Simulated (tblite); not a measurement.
# Geometry relaxation of CH5O2Si (part 1 of 2)

The run: geometry relaxation of CH5O2Si, multiplicity 2, SMILES CO[SiH]O. Method and program: GFN1-xTB, U-SCC (tblite 0.8.0).

The geometry comes from this level: GFN2-xTB.

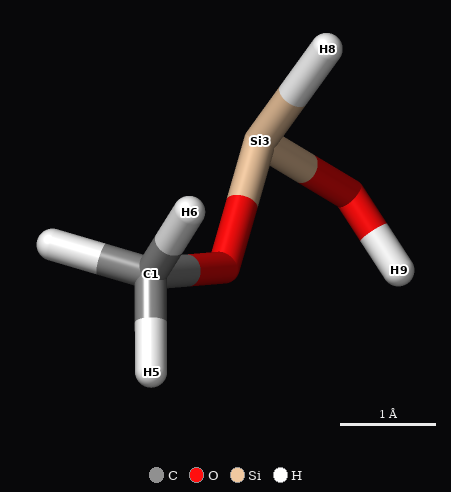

Figure 1. The structure as given in the input (stick view, seen at a tilt; atoms are numbered from 1 in the order of the input).

Input (script.py):
```python
"""GFN1-xTB geometry optimisation"""
import json
import numpy as np
from tblite.interface import Calculator
from tblite.interface import symbols_to_numbers
from scipy.optimize import minimize

symbols = list(map(str, np.loadtxt("geom.xyz", skiprows=2, usecols=0, dtype=str, ndmin=1)))
numbers = np.array(symbols_to_numbers(symbols))
positions = np.loadtxt("geom.xyz", skiprows=2, usecols=(1, 2, 3), ndmin=2) / 0.5291772

xtb = Calculator("GFN1-xTB", numbers, positions, charge=0, uhf=1)
xtb.set("verbosity", 0)
xtb.set("accuracy", 0.01)
xtb.add("spin-polarization", 1.0)
last, frames, energies, grads = [None], [], [], []

def fun(x):
    xtb.update(x.reshape(-1, 3))
    last[0] = xtb.singlepoint(last[0])
    return float(last[0].get('energy')), last[0].get('gradient').ravel()

def show(x):
    e, g = fun(x)
    frames.append(x.reshape(-1, 3).tolist())
    energies.append(e)
    grads.append(g.reshape(-1, 3).tolist())
    print(f"{len(energies) - 1:4d} {e:16.9f} {np.abs(g).max():12.3e} {np.linalg.norm(g):12.3e}")

print("step      energy/Eh       max grad     grad norm")
show(positions.ravel())
opt = minimize(fun, positions.ravel(), jac=True, method="BFGS", callback=show, options={"gtol": 3e-05, "maxiter": 500})
print("converged:", opt.success, "-", opt.message)
fun(opt.x)
res = last[0]
final = opt.x.reshape(-1, 3)
print("final geometry (angstrom)")
for s, p in zip(symbols, final * 0.529177210903):
    print(f"{s:<2} {p[0]:12.6f} {p[1]:12.6f} {p[2]:12.6f}")
print(f"total energy: {res.get('energy') * 27.211386:.8f} eV")
eps = np.atleast_2d(res.get("orbital-energies")) * 27.211386
occ = np.atleast_2d(res.get("orbital-occupations"))
filled = occ.sum(axis=0) if eps.shape[0] == 1 else occ[0]
homo = np.nonzero(filled > 0.5)[0].max()
print("  MO   occupation   energy/eV")
for i in range(max(0, homo - 4), min(eps.shape[1], homo + 5)):
    print(f"{i + 1:4d} {filled[i]:10.4f} {eps[0, i]:12.4f}")
mu = res.get("dipole") * 2.541746
print(f"dipole: {np.linalg.norm(mu):.4f} D, components " + " ".join(f"{c:.4f}" for c in mu))
q = res.get("charges")
print("Charges:", " ".join(f"{s}{i + 1}={c:+.4f}" for i, (s, c) in enumerate(zip(symbols, q))))
out = {k: np.asarray(res.get(k)).tolist() for k in ("energy", "gradient", "charges", "dipole", "orbital-energies", "orbital-occupations")}
out.update(symbols=symbols, positions=(positions * 0.529177210903).tolist(), final=final.tolist(), frames=frames, step_energies=energies, grads=grads, success=bool(opt.success))
json.dump(out, open("results.json", "w"))
```

File geom.xyz:
```
9
start geometry
C     -0.751480     1.268550    -0.146210
O     -0.360730    -0.054810    -0.287190
Si     1.128750    -0.693040    -0.038670
O      0.939630    -2.272560    -0.330180
H     -1.825520     1.326860    -0.330960
H     -0.541290     1.636360     0.862590
H     -0.230800     1.909830    -0.863430
H      1.558760    -0.438010     1.334490
H      0.082670    -2.683190    -0.200430
```

Hardware: 1 thread of Intel Xeon @ 2.70GHz, 189 GiB of memory available, shared host.

Run as:
```bash
python script.py
```

Output:
```
step      energy/Eh       max grad     grad norm
   0    -16.127671966    1.643e-02    3.698e-02
   1    -16.128788461    1.469e-02    2.700e-02
   2    -16.130468354    1.245e-02    2.475e-02
   3    -16.131862029    1.627e-02    2.773e-02
   4    -16.132762125    1.360e-02    2.588e-02
   5    -16.133889268    1.080e-02    2.344e-02
   6    -16.134970003    1.073e-02    2.608e-02
   7    -16.136271044    1.616e-02    3.063e-02
   8    -16.137825352    1.746e-02    3.211e-02
   9    -16.139829017    1.521e-02    3.313e-02
  10    -16.142579875    1.891e-02    3.599e-02
  11    -16.144920373    1.317e-02    2.582e-02
  12    -16.145702648    9.929e-03    2.280e-02
  13    -16.146019985    9.874e-03    2.568e-02
  14    -16.146532030    7.619e-03    1.922e-02
  15    -16.147157637    7.240e-03    1.385e-02
  16    -16.147464539    6.732e-03    1.191e-02
  17    -16.147782857    4.764e-03    9.624e-03
  18    -16.148046894    3.464e-03    9.361e-03
  19    -16.148216314    4.799e-03    1.067e-02
  20    -16.148358637    4.406e-03    9.775e-03
  21    -16.148548605    3.090e-03    7.168e-03
  22    -16.148668432    2.637e-03    5.897e-03
  23    -16.148732067    1.671e-03    4.534e-03
  24    -16.148760562    1.869e-03    3.763e-03
  25    -16.148787715    1.743e-03    3.606e-03
  26    -16.148817107    1.779e-03    3.866e-03
  27    -16.148843859    2.117e-03    3.949e-03
  28    -16.148867977    2.011e-03    3.626e-03
  29    -16.148890061    1.387e-03    3.475e-03
  30    -16.148911053    1.455e-03    3.322e-03
  31    -16.148930914    1.169e-03    3.075e-03
  32    -16.148947435    1.545e-03    2.978e-03
  33    -16.148960705    1.187e-03    2.469e-03
  34    -16.148973769    1.220e-03    2.903e-03
  35    -16.148986121    9.017e-04    2.554e-03
  36    -16.148997268    9.680e-04    2.342e-03
  37    -16.149009479    9.340e-04    2.247e-03
  38    -16.149022745    1.189e-03    2.243e-03
  39    -16.149032559    1.022e-03    2.078e-03
  40    -16.149039222    5.684e-04    1.791e-03
  41    -16.149045243    5.550e-04    1.669e-03
  42    -16.149052599    7.054e-04    1.804e-03
  43    -16.149060564    9.429e-04    1.892e-03
  44    -16.149066497    8.343e-04    1.605e-03
  45    -16.149070163    5.234e-04    1.240e-03
  46    -16.149073047    5.064e-04    1.229e-03
  47    -16.149076575    6.222e-04    1.518e-03
  48    -16.149081826    8.081e-04    1.810e-03
  49    -16.149087881    7.989e-04    1.646e-03
  50    -16.149092110    3.980e-04    1.001e-03
  51    -16.149093750    2.861e-04    6.443e-04
  52    -16.149094445    2.596e-04    6.264e-04
  53    -16.149095255    2.963e-04    6.869e-04
  54    -16.149096536    3.510e-04    7.767e-04
  55    -16.149098425    3.693e-04    8.420e-04
  56    -16.149100133    3.570e-04    7.933e-04
  57    -16.149101370    2.693e-04    7.353e-04
  58    -16.149102383    2.904e-04    7.442e-04
  59    -16.149103601    3.437e-04    7.587e-04
  60    -16.149104942    3.043e-04    6.495e-04
  61    -16.149105763    1.461e-04    3.906e-04
  62    -16.149106007    1.173e-04    2.236e-04
  63    -16.149106078    1.006e-04    1.817e-04
  64    -16.149106145    7.275e-05    1.616e-04
  65    -16.149106220    5.679e-05    1.453e-04
  66    -16.149106270    4.931e-05    1.315e-04
  67    -16.149106300    5.443e-05    1.315e-04
  68    -16.149106339    5.724e-05    1.495e-04
  69    -16.149106405    8.147e-05    1.841e-04
  70    -16.149106520    1.039e-04    2.280e-04
  71    -16.149106717    1.213e-04    2.713e-04
  72    -16.149107011    1.194e-04    2.840e-04
  73    -16.149107213    8.725e-05    2.018e-04
  74    -16.149107283    4.039e-05    9.431e-05
  75    -16.149107303    1.755e-05    3.673e-05
converged: True - Optimization terminated successfully.
final geometry (angstrom)
C     -0.789125     1.445005    -0.145156
O      0.133606     0.390233    -0.105232
Si     1.222176    -0.813811    -0.092928
O      0.566416    -2.292582    -0.159054
H     -1.791611     1.067438    -0.380394
H     -0.826599     1.954608     0.825575
H     -0.503424     2.176650    -0.911252
H      1.755211    -0.760758     1.267578
H      0.233341    -3.166794    -0.299127
total energy: -439.43959238 eV
  MO   occupation   energy/eV
   9     1.0000     -14.1522
  10     1.0000     -12.9469
  11     1.0000     -12.6453
  12     1.0000     -12.4286
  13     1.0000      -8.0751
  14     0.0000      -3.7009
  15     0.0000      -3.5712
  16     0.0000      -2.9044
  17     0.0000      -1.9454
dipole: 1.6394 D, components -1.4772 -0.4291 -0.5670
Charges: C1=+0.1807 O2=-0.4046 Si3=+0.3784 O4=-0.5073 H5=+0.0218 H6=+0.0210 H7=+0.0183 H8=-0.0541 H9=+0.3459
```

Trajectory as extended XYZ (Å, eV, eV/Å), 23 of the 76 frames kept, from step=0 to step=75:
```
9
Properties=species:S:1:pos:R:3:forces:R:3 step=0 energy=-438.85631
C    -0.7515    1.2686   -0.1462   -0.7317   0.7804  -0.0079
O    -0.3607   -0.0548   -0.2872    0.5938  -0.3255   0.2811
Si    1.1287   -0.6930   -0.0387    0.8450  -0.0557  -0.6064
O     0.9396   -2.2726   -0.3302   -0.4477  -0.3102   0.3610
H    -1.8255    1.3269   -0.3310   -0.2169   0.1905  -0.0059
H    -0.5413    1.6364    0.8626   -0.0561   0.1116   0.0597
H    -0.2308    1.9098   -0.8634   -0.0116   0.1047  -0.0556
H     1.5588   -0.4380    1.3345   -0.2095  -0.1162   0.1423
H     0.0827   -2.6832   -0.2004    0.2346  -0.3797  -0.1684
9
Properties=species:S:1:pos:R:3:forces:R:3 step=3 energy=-438.97033
C    -0.7833    1.3011   -0.1461    0.5179  -0.5568   0.0319
O    -0.3204   -0.0480   -0.2629    0.2659   0.8365   0.1193
Si    1.1929   -0.7018   -0.0825   -0.0784  -0.0978   0.0773
O     0.9215   -2.2870   -0.3016    0.1641   0.0860   0.1798
H    -1.8526    1.3416   -0.3334   -0.1852   0.0023  -0.0367
H    -0.5497    1.6482    0.8660   -0.2337   0.2236  -0.0442
H    -0.2359    1.9196   -0.8672   -0.2358   0.1263   0.0311
H     1.5419   -0.4489    1.3401   -0.0519  -0.1365  -0.2804
H     0.0857   -2.7248   -0.2125   -0.1630  -0.4836  -0.0781
9
Properties=species:S:1:pos:R:3:forces:R:3 step=7 energy=-439.09030
C    -0.7814    1.3089   -0.1410   -0.3666   0.8311   0.0222
O    -0.2045    0.0498   -0.2241    0.1057  -0.3913  -0.2502
Si    1.2431   -0.7301   -0.1147   -0.3349  -0.1617   0.1979
O     0.8906   -2.3080   -0.2339   -0.4039  -0.2281  -0.0255
H    -1.8780    1.3458   -0.3374    0.5579  -0.4728   0.0350
H    -0.6035    1.7080    0.8641   -0.1519   0.2371   0.0309
H    -0.2858    1.9610   -0.8668   -0.1465   0.3182  -0.0372
H     1.5213   -0.4880    1.2987    0.3172  -0.0852   0.0637
H     0.0982   -2.8474   -0.2450    0.4232  -0.0474  -0.0369
9
Properties=species:S:1:pos:R:3:forces:R:3 step=10 energy=-439.26198
C    -0.7762    1.3967   -0.1281    0.0619   0.2484  -0.1112
O    -0.0082    0.2283   -0.2056   -0.4602   0.2052  -0.0149
Si    1.2354   -0.8162   -0.1174   -0.1441  -0.0038  -0.5694
O     0.7894   -2.3686   -0.1270   -0.5845  -0.4128  -0.1979
H    -1.8333    1.2565   -0.3421   -0.2651  -0.5303  -0.1153
H    -0.7313    1.8612    0.8634    0.2407  -0.0599   0.0670
H    -0.4088    2.0989   -0.8713    0.1298   0.4437  -0.1373
H     1.5558   -0.5744    1.2329    0.6018  -0.0708   0.9725
H     0.1772   -3.0825   -0.3049    0.4197   0.1802   0.1065
9
Properties=species:S:1:pos:R:3:forces:R:3 step=14 energy=-439.36952
C    -0.7771    1.4684   -0.1356   -0.0667  -0.2782  -0.1098
O     0.0659    0.3354   -0.2047   -0.0143   0.2299   0.1541
Si    1.1837   -0.8573   -0.1307    0.0298   0.2805   0.3918
O     0.6945   -2.4059   -0.0869   -0.3426  -0.0094  -0.1710
H    -1.8021    1.1495   -0.3520   -0.1109   0.1053  -0.0567
H    -0.7804    1.9414    0.8630    0.2259  -0.2429  -0.2072
H    -0.4723    2.2169   -0.8809   -0.0136  -0.0641   0.0895
H     1.6376   -0.6348    1.2596    0.0804  -0.2427  -0.2339
H     0.2502   -3.2137   -0.3318    0.2119   0.2216   0.1432
9
Properties=species:S:1:pos:R:3:forces:R:3 step=17 energy=-439.40356
C    -0.7874    1.4441   -0.1483   -0.0774   0.1338   0.0353
O     0.0319    0.3149   -0.1959    0.1320  -0.1582  -0.0535
Si    1.1875   -0.8238   -0.1096    0.1109  -0.0931   0.1029
O     0.6897   -2.3695   -0.1143   -0.1340   0.2450  -0.0389
H    -1.8275    1.1655   -0.3589    0.0120   0.0734  -0.0403
H    -0.7369    1.8958    0.8498   -0.0798   0.0449   0.0247
H    -0.4506    2.1952   -0.8761   -0.0980  -0.0538  -0.0268
H     1.6489   -0.6418    1.2692    0.0737  -0.1387  -0.0396
H     0.2444   -3.1803   -0.3158    0.0607  -0.0531   0.0361
9
Properties=species:S:1:pos:R:3:forces:R:3 step=20 energy=-439.41922
C    -0.7938    1.4595   -0.1524    0.0884  -0.1120   0.0372
O     0.0685    0.3489   -0.1907    0.0015  -0.0224  -0.0151
Si    1.1854   -0.8317   -0.0925   -0.0063   0.0212  -0.2014
O     0.6341   -2.3573   -0.1119   -0.1600  -0.0607  -0.0626
H    -1.8255    1.1472   -0.3686    0.1069   0.0781   0.0095
H    -0.7507    1.9139    0.8430   -0.1327   0.0433   0.0654
H    -0.4807    2.2220   -0.8779   -0.0477  -0.1057  -0.0633
H     1.6833   -0.6855    1.2649    0.0415  -0.0684   0.1385
H     0.2794   -3.2170   -0.3139    0.1083   0.2266   0.0919
9
Properties=species:S:1:pos:R:3:forces:R:3 step=24 energy=-439.43016
C    -0.7898    1.4539   -0.1501   -0.0075   0.0387  -0.0016
O     0.0794    0.3519   -0.1885   -0.0027   0.0154   0.0504
Si    1.1954   -0.8268   -0.0956    0.0152   0.0493  -0.0031
O     0.5878   -2.3268   -0.1250    0.0074   0.0561  -0.0140
H    -1.8205    1.1535   -0.3747    0.0269  -0.0961   0.0350
H    -0.7660    1.9162    0.8442   -0.0403   0.0060   0.0024
H    -0.4958    2.2114   -0.8868    0.0748  -0.0243  -0.0258
H     1.7067   -0.7221    1.2749   -0.0396  -0.0110  -0.0561
H     0.3027   -3.2111   -0.2984   -0.0341  -0.0341   0.0127
9
Properties=species:S:1:pos:R:3:forces:R:3 step=27 energy=-439.43243
C    -0.7874    1.4542   -0.1487   -0.0722   0.0154  -0.0158
O     0.0781    0.3529   -0.1814    0.0666  -0.0162   0.0572
Si    1.1986   -0.8194   -0.1008   -0.0192  -0.0615   0.0039
O     0.5860   -2.3194   -0.1291   -0.0133  -0.0562  -0.0523
H    -1.8157    1.1445   -0.3702   -0.0035  -0.0428  -0.0128
H    -0.7741    1.9169    0.8455    0.0059   0.0391  -0.0054
H    -0.4864    2.2033   -0.8915    0.0177   0.0080   0.0112
H     1.7013   -0.7249    1.2702    0.0046   0.0054  -0.0159
H     0.2997   -3.2081   -0.2939    0.0133   0.1089   0.0299
9
Properties=species:S:1:pos:R:3:forces:R:3 step=31 energy=-439.43480
C    -0.7900    1.4584   -0.1484    0.0601  -0.0541   0.0215
O     0.0989    0.3707   -0.1614   -0.0126   0.0357   0.0461
Si    1.1981   -0.8223   -0.1029    0.0000   0.0267  -0.0156
O     0.5610   -2.3097   -0.1400    0.0195   0.0099  -0.0237
H    -1.8088    1.1199   -0.3717    0.0089   0.0125  -0.0335
H    -0.7911    1.9326    0.8418    0.0000   0.0107  -0.0416
H    -0.4879    2.2045   -0.8956   -0.0481  -0.0263   0.0284
H     1.7108   -0.7451    1.2628    0.0236   0.0200   0.0241
H     0.3090   -3.2089   -0.2846   -0.0513  -0.0350  -0.0057
```

Run time: the tblite run behind this (9 atoms in its input) needed 2.3 s of wall time on one thread of Intel Xeon at 2.7 GHz. The machine was shared with other jobs, which can slow a run.
